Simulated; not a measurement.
## Electronic structure of CH6O3STi in real space

```yaml
atoms:
  - { symbol: C, position_ang: [-0.5696, -1.1263, 1.7052] }
  - { symbol: O, position_ang: [1.9862, 0.7930, -1.6020] }
  - { symbol: O, position_ang: [-0.7259, -0.3838, -1.7247] }
  - { symbol: O, position_ang: [-0.2638, 1.8866, 0.0034] }
  - { symbol: S, position_ang: [1.0953, -0.9762, 0.9679] }
  - { symbol: Ti, position_ang: [0.4890, 0.4494, -0.7273] }
  - { symbol: H, position_ang: [-1.2987, -1.4858, 0.9640] }
  - { symbol: H, position_ang: [-0.9059, -0.1618, 2.1127] }
  - { symbol: H, position_ang: [-0.5127, -1.8567, 2.5246] }
  - { symbol: H, position_ang: [2.6002, 1.5323, -1.6359] }
  - { symbol: H, position_ang: [-0.6582, -0.9574, -2.4931] }
  - { symbol: H, position_ang: [-1.1591, 2.2316, -0.0607] }
```

Geometry: PBE0-D4/def2-SVP.

Computed with an electronic-structure code, isolated molecule in a Gaussian basis; Kohn-Sham density functional theory, functional PBE0.

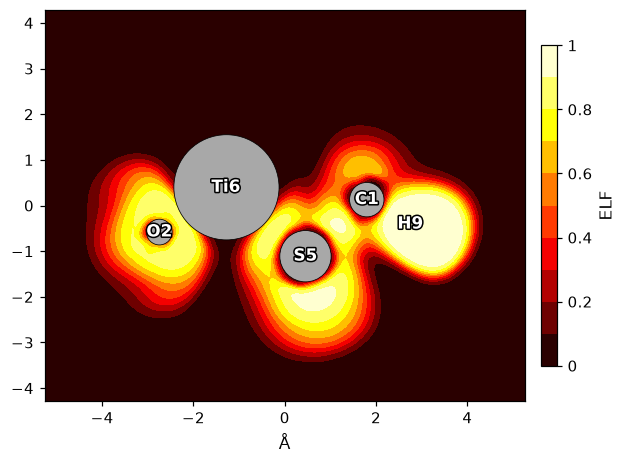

Figure 1. Electron localisation function on the plane of atoms C1, S5 and Ti6. Grey discs cover the atomic cores.

**What do the fields say about this system?**

- Atoms in the plane: C, O, S, Ti and H.
- Ti–O (1.77 Å): the ELF peaks at about 0.85 in the valence shell of O, 0.5 Å from its nucleus, and drops to about 0.25 between the two atoms.
- C–S (1.83 Å): the ELF peaks at about 0.90 between the atoms, as expected for a covalent bond.
- Ti–S (2.30 Å): the ELF peaks at about 0.90 in the valence shell of S, 0.9 Å from its nucleus, and is about 0.60 at the midpoint.
- C–H (1.10 Å): the ELF climbs to about 1 towards the hydrogen, as it does in any bond to H; an ordinary covalent bond to hydrogen.

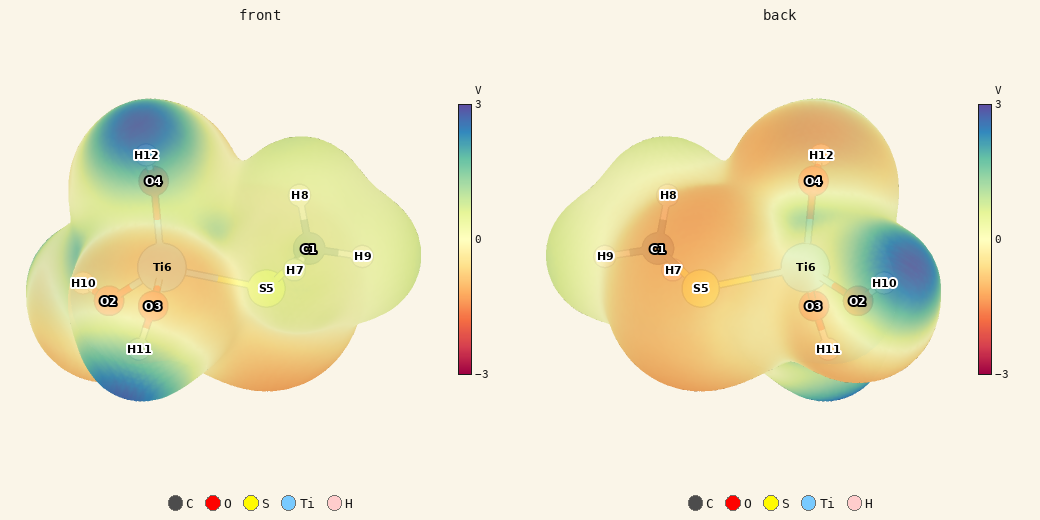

Figure 2. The electrostatic potential painted on the density surface at 0.002 e/bohr³, seen from the front and from behind; red is negative and blue positive.

**Which sites attract a positive test charge, and which a negative one?**

A positive charge is drawn to the negative regions and a negative charge to the positive ones. The most negative region (about −1.2 V, or −28 kcal/mol for a unit charge) lies over S5, the most positive (about +2.7 V, or +62 kcal/mol for a unit charge) over H10, H11 and H12.

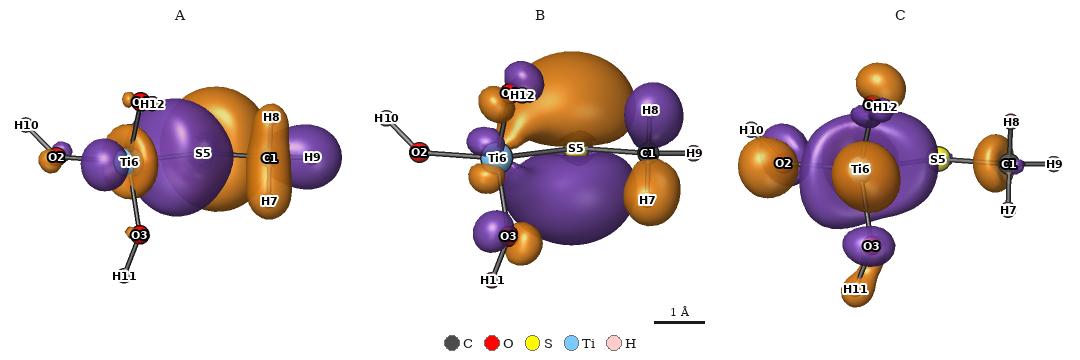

Figure 3. Three frontier orbitals at ±0.1 Å⁻³ᐟ² (orange and purple are the two phases), in no order.

**Which picture is the HOMO−1, the HOMO and the LUMO?**

A is the HOMO−1 (−7.69 eV). Its weight (Hirshfeld) is mainly on S5 (about 65 %), Ti6 (about 15 %) and C1 (about 5 %). B is the HOMO (−6.60 eV). It lies mainly on S5 (about 75 %) and Ti6 (about 10 %); largely a lone pair of S5. C is the LUMO (−1.64 eV). It lies mainly on Ti6 (about 70 %) and O2 (about 10 %).

**What is the HOMO–LUMO gap?**

4.96 eV between the orbital energies.

Timing: the run behind this (12 atoms in its input) took 6.9 s of wall time on 2 threads of Intel Xeon 6975P-C (Granite Rapids). Command: `dft run input.yaml --threads 2 --pin off --max-ram 6090MiB --events-out events.jsonl --progress --plain --runs-dir runs`. The host was shared, and the program was a development build.
